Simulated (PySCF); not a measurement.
## NMR shielding calculation, with input and output: CH$_{4}$LiO (charge +1)

The run: NMR shielding calculation of CH$_{4}$LiO, charge +1. Method and program: GIAO PBE0/pcSseg-1 NMR shielding, non-relativistic, gas phase (PySCF 2.14.0).

The geometry comes from this level: GFN2-xTB, MD frame. Figures and captions count atoms from 1; the log counts them from 0 in places.

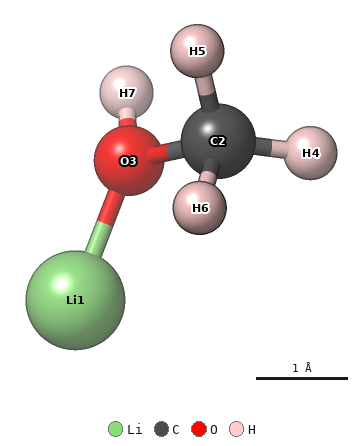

Fig. 1: The structure as given in the input (ball-and-stick view, seen at a tilt; atoms are numbered from 1 in the order of the input). Sticks mark near contacts. Bond lengths as drawn: C–H 1.07 to 1.14 Å, C–O 1.42 Å, H–O 0.94 Å and Li–O 1.65 Å.

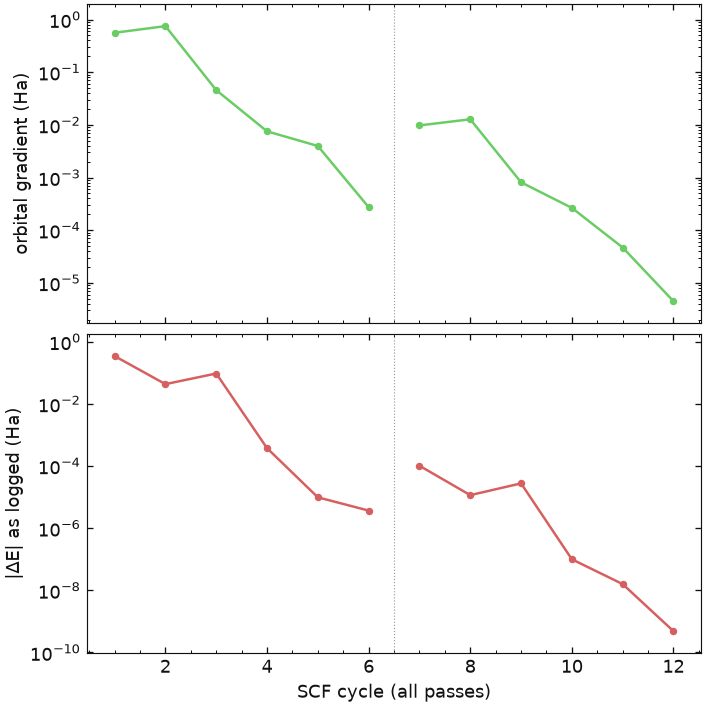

Fig. 2: Convergence of the self-consistent field: orbital gradient and size of the energy change against the SCF cycle. The dotted line marks the change from a coarse to the final integration grid. The first 6 cycles use a coarse grid, the final grid takes over at cycle 7, and the field converges after 12 cycles in all.

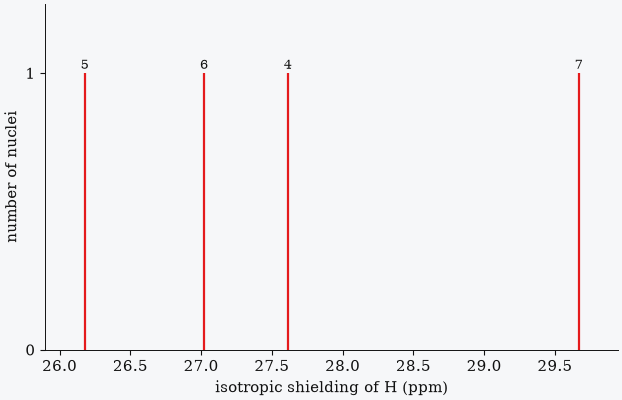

Fig. 3: Isotropic shieldings of the hydrogen nuclei in this fixed geometry, labelled by atom number; shielding grows to the right, so chemical shift grows to the left. The least shielded is H5 (26.2 ppm), the most shielded H7 (29.7 ppm).

These pictures come from the run below.

The input
```
{"job": {"kind": "nmr", "xc": "PBE0", "basis": "pcSseg-1", "pop": false}, "charge": 1, "multiplicity": 1, "parts": [{"atoms": "0-0", "charge": 1, "multiplicity": 1}, {"atoms": "1-6", "charge": 0, "multiplicity": 1}]}
Li     0.574167    -0.479830     1.632116
C     -1.377801     0.662794     0.438442
O     -0.052242     0.870924     0.909930
H     -2.166576     0.954513     1.099571
H     -1.419480     1.127435    -0.580598
H     -1.493810    -0.450334     0.233401
H      0.162140     1.784687     0.829242
```

The first line tells a small driver script what to run in PySCF; the rest is the geometry in Å.

Launch command:
```bash
OMP_NUM_THREADS=1 python <driver script> task.json out
```

Log
```
coarse grid: 5728 points
cycle   1  E = -122.8095795760  dE =  3.441e-01  |g| = 5.606e-01  |ddm| = 1.947e+00
cycle   2  E = -122.7665902273  dE =  4.299e-02  |g| = 7.491e-01  |ddm| = 6.008e-01
cycle   3  E = -122.8610529345  dE = -9.446e-02  |g| = 4.563e-02  |ddm| = 3.819e-01
cycle   4  E = -122.8614265341  dE = -3.736e-04  |g| = 7.540e-03  |ddm| = 2.534e-02
cycle   5  E = -122.8614363371  dE = -9.803e-06  |g| = 3.970e-03  |ddm| = 6.958e-03
cycle   6  E = -122.8614400052  dE = -3.668e-06  |g| = 2.738e-04  |ddm| = 2.505e-03
final grid: 54752 points
cycle   7  E = -122.8869327867  dE = -1.017e-04  |g| = 9.763e-03  |ddm| = 2.023e-02
cycle   8  E = -122.8869212652  dE =  1.152e-05  |g| = 1.276e-02  |ddm| = 1.012e-02
cycle   9  E = -122.8869487828  dE = -2.752e-05  |g| = 8.119e-04  |ddm| = 5.921e-03
cycle  10  E = -122.8869488822  dE = -9.942e-08  |g| = 2.654e-04  |ddm| = 5.371e-04
cycle  11  E = -122.8869488980  dE = -1.580e-08  |g| = 4.691e-05  |ddm| = 1.915e-04
cycle  12  E = -122.8869488985  dE = -4.835e-10  |g| = 4.485e-06  |ddm| = 3.071e-05
converged SCF energy = -122.8869488985

GIAO shielding tensors (ppm)
atom      isotropic    diamagn.    paramagn.     s11        s22        s33       span
  0 Li      92.164      97.942      -5.778     85.182     87.556    103.755     18.573
  1 C      131.012     246.118    -115.105     96.812    113.998    182.227     85.414
  2 O      338.492     391.842     -53.350    300.144    315.773    399.561     99.417
  3 H       27.611      26.973       0.638     23.963     25.438     33.433      9.471
  4 H       26.177      27.006      -0.830     22.052     24.345     32.133     10.080
  5 H       27.020      27.924      -0.904     23.627     25.138     32.294      8.667
  6 H       29.668      31.042      -1.374     19.414     25.293     44.296     24.881
```

Key numbers

| quantity | value |
| --- | --- |
| outcome | converged |
| total energy | −122.886949 hartree |
| HOMO | −14.51 eV |
| LUMO | −5.41 eV |
| isotropic shielding, Li | 92.2 ppm |
| isotropic shielding, C | 131.0 ppm |
| isotropic shielding, O | 338.5 ppm |
| isotropic shielding, H | 26.2 to 29.7 ppm |
| hardware | 1 CPU thread, shared host |
| wall time | 1.7 s |
| peak memory | 0.33 GiB |

Hardware used: one thread of Intel Xeon Platinum 8488C. The machine was shared with other jobs.
